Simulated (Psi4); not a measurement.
# SiCl2OF: energy and gradient calculation

- system: SiCl2OF, multiplicity 2, SMILES [O][Si](F)(Cl)Cl
- method: BLYP/cc-pVDZ, UKS (Psi4 1.11)

The geometry comes from this level: PBE0-D4/def2-TZVP.

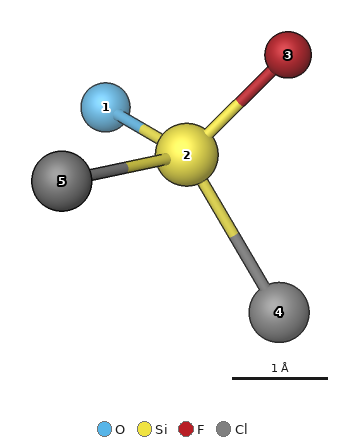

**Figure 1.** The structure (ball-and-stick view, seen at a tilt; atoms are numbered from 1 in the order of the input). Bond lengths as drawn: Cl–Si 2.01 Å, F–Si 1.57 Å and O–Si 1.64 Å.

### The input (cl2fosi.py)
```python
import psi4

psi4.set_memory(2200000000)
psi4.set_num_threads(1)
psi4.core.set_output_file('run.log', False)

with open('cl2fosi.xyz') as f:
    atoms = ''.join(f.readlines()[2:])
molecule = psi4.geometry('0 2\n' + atoms + 'symmetry c1')

psi4.set_options({
    'reference': 'uks',
    'puream': True,
    'e_convergence': 1e-09,
    'd_convergence': 1e-08,
    'scf_type': 'pk',
    'dft_radial_points': 99,
    'dft_spherical_points': 590,
    'maxiter': 100,
})

e = psi4.gradient("blyp/cc-pVDZ", molecule=molecule)
print('gradient / Eh bohr^-1')
print(e.np.round(6))
```

### File cl2fosi.xyz
```
5
Cl2FOSi
O      1.205200    -1.120900     0.351000
Si     0.002000    -0.037300     0.071900
F     -0.944500     0.175500     1.311100
Cl    -1.088600    -0.815800    -1.428500
Cl     0.875700     1.725000    -0.347000
```

Run on 1 thread of Intel Xeon @ 2.50GHz (Skylake/Cascade Lake), 176 GiB of memory available, shared host.

Launch command:
```bash
python cl2fosi.py
```

### What the program printed
```
gradient() will perform analytic gradient computation.

   => Loading Basis Set <=

    Name: CC-PVDZ
    Role: ORBITAL
    Keyword: BASIS

         ---------------------------------------------------------
                                   SCF
                              UKS Reference
                        1 Threads,   2098 MiB Core
         ---------------------------------------------------------

  ==> Geometry <==

    Molecular point group: c1
    Full point group: C1

    Geometry (in Angstrom), charge = 0, multiplicity = 2:

       Center              X                  Y                   Z               Mass
    ------------   -----------------  -----------------  -----------------  -----------------
         O            1.250764133561    -1.242455268105     0.573354159942    15.994914619570
         SI           0.047564133561    -0.158855268105     0.294254159942    27.976926534650
         F           -0.898935866439     0.053944731895     1.533454159942    18.998403162730
         CL          -1.043035866439    -0.937355268105    -1.206145840058    34.968852682000
         CL           0.921264133561     1.603444731895    -0.124645840058    34.968852682000

  Running in c1 symmetry.

  Rotational constants: A =      0.10723  B =      0.06405  C =      0.05702 [cm^-1]
  Rotational constants: A =   3214.64003  B =   1920.23937  C =   1709.48496 [MHz]
  Nuclear repulsion =  367.622626733640175

  Charge       = 0
  Multiplicity = 2
  Electrons    = 65
  Nalpha       = 33
  Nbeta        = 32

  ==> Algorithm <==

  SCF Algorithm Type is PK.
  DIIS enabled.
  MOM disabled.
  Fractional occupation disabled.
  Guess Type is SAD.
  Energy threshold   = 1.00e-09
  Density threshold  = 1.00e-08
  Integral threshold = 1.00e-12

  ==> Primary Basis <==

  Basis Set: CC-PVDZ
    Blend: CC-PVDZ
    Number of shells: 36
    Number of basis functions: 82
    Number of Cartesian functions: 87
    Spherical Harmonics?: true
    Max angular momentum: 2

  ==> DFT Potential <==

   => LibXC <=

    Version 7.1.2

   => Composite Functional: BLYP <=

    BLYP GGA Exchange-Correlation Functional

    Deriv               =              1
    GGA                 =           TRUE
    Meta                =          FALSE

    Exchange Hybrid     =          FALSE
    MP2 Hybrid          =          FALSE

   => Exchange Functionals <=

    1.0000     XC_GGA_X_B88

   => Correlation Functionals <=

    1.0000     XC_GGA_C_LYP

   => LibXC Density Thresholds  <==

    XC_GGA_C_LYP:  1.00E-14
    XC_GGA_X_B88:  1.00E-15

   => Molecular Quadrature <=

    Radial Scheme          =       TREUTLER
    Pruning Scheme         =           NONE
    Nuclear Scheme         =       TREUTLER

    Blocking Scheme        =         OCTREE
    BS radius alpha        =              1
    Pruning alpha          =              1
    Radial Points          =             99
    Spherical Points       =            590
    Total Points           =         274238
    Total Blocks           =           2081
    Max Points             =            256
    Max Functions          =             82
    Weights Tolerance      =       1.00E-15

  ==> Integral Setup <==

  Using in-core PK algorithm.
   Calculation information:
      Number of atoms:                   5
      Number of AO shells:              36
      Number of primitives:            194
      Number of atomic orbitals:        87
      Number of basis functions:        82

      Integral cutoff                 1.00e-12
      Number of threads:                 1

  Performing in-core PK
  Using 11583812 doubles for integral storage.
  We computed 210477 shell quartets total.
  Whereas there are 222111 unique shell quartets.

  ==> DiskJK: Disk-Based J/K Matrices <==

    J tasked:                  Yes
    K tasked:                   No
    wK tasked:                  No
    Memory [MiB]:             1033
    Schwarz Cutoff:          1E-12

  Cached 100.0% of DFT collocation blocks in 0.527 [GiB].

  Minimum eigenvalue in the overlap matrix is 1.7193664131E-02.
  Reciprocal condition number of the overlap matrix is 5.2239656383E-03.
    Using symmetric orthogonalization.

  ==> Pre-Iterations <==

  SCF Guess: Superposition of Atomic Densities via on-the-fly atomic UHF (no occupation information).

   -------------------------
    Irrep   Nso     Nmo
   -------------------------
     A         82      82
   -------------------------
    Total      82      82
   -------------------------

  ==> Iterations <==

                        Total Energy        Delta E     RMS |[F,P]|

   @UKS iter SAD: -1384.90833770570703   -1.38491e+03   0.00000e+00
   @UKS iter   1: -1384.52667113664097    3.81667e-01   1.21656e-02 DIIS/ADIIS
   @UKS iter   2: -1376.75651885282537    7.77015e+00   3.28473e-02 DIIS/ADIIS
   @UKS iter   3: -1384.85173692485000   -8.09522e+00   8.41503e-03 DIIS/ADIIS
   @UKS iter   4: -1384.91143888436272   -5.97020e-02   7.08755e-03 DIIS/ADIIS
   @UKS iter   5: -1385.03536589853320   -1.23927e-01   1.65429e-03 DIIS/ADIIS
   @UKS iter   6: -1385.04438891583322   -9.02302e-03   8.25698e-04 DIIS/ADIIS
   @UKS iter   7: -1385.04666861115675   -2.27970e-03   2.37300e-04 DIIS/ADIIS
   @UKS iter   8: -1385.04696594088887   -2.97330e-04   2.07714e-04 DIIS/ADIIS
   @UKS iter   9: -1385.04720631405303   -2.40373e-04   1.06772e-04 DIIS/ADIIS
   @UKS iter  10: -1385.04745590639163   -2.49592e-04   5.76157e-05 DIIS
   @UKS iter  11: -1385.04751159895545   -5.56926e-05   4.81609e-05 DIIS
   @UKS iter  12: -1385.04753673187679   -2.51329e-05   1.87382e-05 DIIS
   @UKS iter  13: -1385.04753737074316   -6.38866e-07   2.04940e-05 DIIS
   @UKS iter  14: -1385.04754054161162   -3.17087e-06   4.94425e-06 DIIS
   @UKS iter  15: -1385.04754097132195   -4.29710e-07   1.92927e-06 DIIS
   @UKS iter  16: -1385.04754098635772   -1.50358e-08   1.01944e-06 DIIS
   @UKS iter  17: -1385.04754099239153   -6.03382e-09   6.90648e-08 DIIS
   @UKS iter  18: -1385.04754099240404   -1.25056e-11   4.06944e-08 DIIS
   @UKS iter  19: -1385.04754099241109   -7.04858e-12   1.84898e-08 DIIS
   @UKS iter  20: -1385.04754099241336   -2.27374e-12   2.50952e-09 DIIS
  Energy and wave function converged.

  ==> Post-Iterations <==

   Electrons on quadrature grid:
      Nalpha   =   32.9999987633 ; deviation = -1.237e-06
      Nbeta    =   31.9999986828 ; deviation = -1.317e-06
      Ntotal   =   64.9999974461 ; deviation = -2.554e-06

   @Spin Contamination Metric:   2.311925781E-03
   @S^2 Expected:                7.500000000E-01
   @S^2 Observed:                7.523119258E-01
   @S   Expected:                5.000000000E-01
   @S   Observed:                5.000000000E-01

    Orbital Energies [Eh]
    ---------------------

    Alpha Occupied:

       1A   -100.778561     2A   -100.776635     3A    -65.631588
       4A    -24.326468     5A    -18.857538     6A     -9.211390
       7A     -9.209509     8A     -7.041271     9A     -7.039410
      10A     -7.035529    11A     -7.033564    12A     -7.033502
      13A     -7.031737    14A     -5.190362    15A     -3.610444
      16A     -3.610300    17A     -3.608782    18A     -1.114836
      19A     -0.914655    20A     -0.797779    21A     -0.781751
      22A     -0.507761    23A     -0.434590    24A     -0.432097
      25A     -0.410436    26A     -0.380511    27A     -0.360476
      28A     -0.350761    29A     -0.334672    30A     -0.329612
      31A     -0.310095    32A     -0.307315    33A     -0.292007

    Alpha Virtual:

      34A     -0.024873    35A      0.037734    36A      0.047356
      37A      0.063679    38A      0.173079    39A      0.195276
      40A      0.254056    41A      0.271626    42A      0.296884
      43A      0.320136    44A      0.334038    45A      0.400130
      46A      0.483606    47A      0.491719    48A      0.516329
      49A      0.529761    50A      0.564142    51A      0.597835
      52A      0.607958    53A      0.641993    54A      0.667401
      55A      0.673574    56A      0.680599    57A      0.702871
      58A      0.758168    59A      0.796834    60A      0.801813
      61A      0.829992    62A      0.896683    63A      0.944565
      64A      0.958655    65A      0.973368    66A      1.143445
      67A      1.153419    68A      1.188174    69A      1.280224
      70A      1.305157    71A      1.705864    72A      2.160929
      73A      2.454929    74A      2.465608    75A      2.553283
      76A      2.599890    77A      2.889063    78A      3.445264
      79A      3.451630    80A      3.508745    81A      3.522165
      82A      3.736578

    Beta Occupied:

       1A   -100.777928     2A   -100.776103     3A    -65.631732
       4A    -24.326500     5A    -18.839039     6A     -9.210787
       7A     -9.209003     8A     -7.040563     9A     -7.038836
      10A     -7.034141    11A     -7.033168    12A     -7.032319
      13A     -7.031401    14A     -5.190539    15A     -3.610648
      16A     -3.610477    17A     -3.609046    18A     -1.114846
      19A     -0.871426    20A     -0.792460    21A     -0.778698
      22A     -0.505179    23A     -0.433027    24A     -0.427054
      25A     -0.405941    26A     -0.372019    27A     -0.351453
      28A     -0.332145    29A     -0.320889    30A     -0.319287
      31A     -0.306598    32A     -0.275869

    Beta Virtual:

      33A     -0.252238    34A     -0.022738    35A      0.040406
      36A      0.051767    37A      0.073451    38A      0.173829
      39A      0.196234    40A      0.255128    41A      0.273109
      42A      0.302785    43A      0.321458    44A      0.335381
      45A      0.402174    46A      0.485674    47A      0.495844
      48A      0.518720    49A      0.532672    50A      0.567975
      51A      0.601270    52A      0.611330    53A      0.645801
      54A      0.670510    55A      0.677009    56A      0.686368
      57A      0.705558    58A      0.761423    59A      0.801727
      60A      0.804301    61A      0.838251    62A      0.901102
      63A      0.970170    64A      0.982412    65A      0.997190
      66A      1.145834    67A      1.154933    68A      1.189229
      69A      1.281755    70A      1.310416    71A      1.736146
      72A      2.163083    73A      2.519243    74A      2.537630
      75A      2.610702    76A      2.616406    77A      2.919866
      78A      3.445424    79A      3.452036    80A      3.508892
      81A      3.522133    82A      3.736545

    Final Occupation by Irrep:
              A
    DOCC [    32 ]
    SOCC [     1 ]
    NA   [    33 ]
    NB   [    32 ]

  @UKS Final Energy: -1385.04754099241336

   => Energetics <=

    Nuclear Repulsion Energy =            367.6226267336401747
    One-Electron Energy =               -2646.7840366209302374
    Two-Electron Energy =                 990.6789143775201865
    DFT Exchange-Correlation Energy =     -96.5650454826435407
    Empirical Dispersion Energy =           0.0000000000000000
    VV10 Nonlocal Energy =                  0.0000000000000000
    Total Energy =                      -1385.0475409924133601

  UHF NO Occupations:
  HONO-2 :   31  A 1.9996789
  HONO-1 :   32  A 1.9995577
  HONO-0 :   33  A 1.0000000
  LUNO+0 :   34  A 0.0004423
  LUNO+1 :   35  A 0.0003211
  LUNO+2 :   36  A 0.0002366
  LUNO+3 :   37  A 0.0001336

Computation Completed

Properties will be evaluated at   0.000000,   0.000000,   0.000000 [a0]

Properties computed using the SCF density matrix

 Multipole Moments:

 ------------------------------------------------------------------------------------
     Multipole            Electronic (a.u.)      Nuclear  (a.u.)        Total (a.u.)
 ------------------------------------------------------------------------------------

 L = 1.  Multiply by 2.5417464519 to convert [e a0] to [Debye]
 Dipole X            :         -1.1757009            0.9665357           -0.2091652
 Dipole Y            :          0.9607444           -0.6700826            0.2906618
 Dipole Z            :         -0.0955292           -0.2191697           -0.3146989
 Magnitude           :                                                    0.4767282

 ------------------------------------------------------------------------------------

	total time  =         48 seconds =       0.80 minutes

         ------------------------------------------------------------
                                   SCF GRAD
         ------------------------------------------------------------

  ==> Geometry <==

    Molecular point group: c1
    Full point group: C1

    Geometry (in Angstrom), charge = 0, multiplicity = 2:

       Center              X                  Y                   Z               Mass
    ------------   -----------------  -----------------  -----------------  -----------------
         O            1.250764133561    -1.242455268105     0.573354159942    15.994914619570
         SI           0.047564133561    -0.158855268105     0.294254159942    27.976926534650
         F           -0.898935866439     0.053944731895     1.533454159942    18.998403162730
         CL          -1.043035866439    -0.937355268105    -1.206145840058    34.968852682000
         CL           0.921264133561     1.603444731895    -0.124645840058    34.968852682000

  Nuclear repulsion =  367.622626733640175

  ==> Basis Set <==

  Basis Set: CC-PVDZ
    Blend: CC-PVDZ
    Number of shells: 36
    Number of basis functions: 82
    Number of Cartesian functions: 87
    Spherical Harmonics?: true
    Max angular momentum: 2

  ==> DirectJKGrad: Integral-Direct SCF Gradients <==

    Gradient:                    1
    J tasked:                  Yes
    K tasked:                   No
    wK tasked:                  No
    Integrals threads:           1
    Schwarz Cutoff:          1E-12

  ==> DFT Potential <==

   => LibXC <=

    Version 7.1.2

   => Composite Functional: BLYP <=

    BLYP GGA Exchange-Correlation Functional

    Deriv               =              1
    GGA                 =           TRUE
    Meta                =          FALSE

    Exchange Hybrid     =          FALSE
    MP2 Hybrid          =          FALSE

   => Exchange Functionals <=

    1.0000     XC_GGA_X_B88

   => Correlation Functionals <=

    1.0000     XC_GGA_C_LYP

   => LibXC Density Thresholds  <==

    XC_GGA_C_LYP:  1.00E-14
    XC_GGA_X_B88:  1.00E-15

   => Molecular Quadrature <=

    Radial Scheme          =       TREUTLER
    Pruning Scheme         =           NONE
    Nuclear Scheme         =       TREUTLER

    Blocking Scheme        =         OCTREE
    BS radius alpha        =              1
    Pruning alpha          =              1
    Radial Points          =             99
    Spherical Points       =            590
    Total Points           =         274238
    Total Blocks           =           2081
    Max Points             =            256
    Max Functions          =             82
    Weights Tolerance      =       1.00E-15

  -Total Gradient:
     Atom            X                  Y                   Z
    ------   -----------------  -----------------  -----------------
       1       -0.017439030556     0.014966639353    -0.001850798765
       2       -0.020111290797     0.008310095988     0.014946563694
       3        0.033758248714    -0.008881272823    -0.040748713453
       4        0.015624850254     0.010599216834     0.021454546359
       5       -0.011862407197    -0.024981303268     0.006302136835

	total time  =         85 seconds =       1.42 minutes
```

### Standard output
```
gradient / Eh bohr^-1
[[-0.017439  0.014967 -0.001851]
 [-0.020111  0.00831   0.014947]
 [ 0.033758 -0.008881 -0.040749]
 [ 0.015625  0.010599  0.021455]
 [-0.011862 -0.024981  0.006302]]
```

### Results in brief

| quantity | value |
| --- | --- |
| outcome | converged |
| total energy | −1385.047541 hartree |
| basis functions | 82 |
| largest force | 2.759 eV/Å |
| ⟨S²⟩ | 0.752 |
| dipole moment | 1.21 D |
| wall time | 2.2 min |
| peak memory | 0.94 GiB |
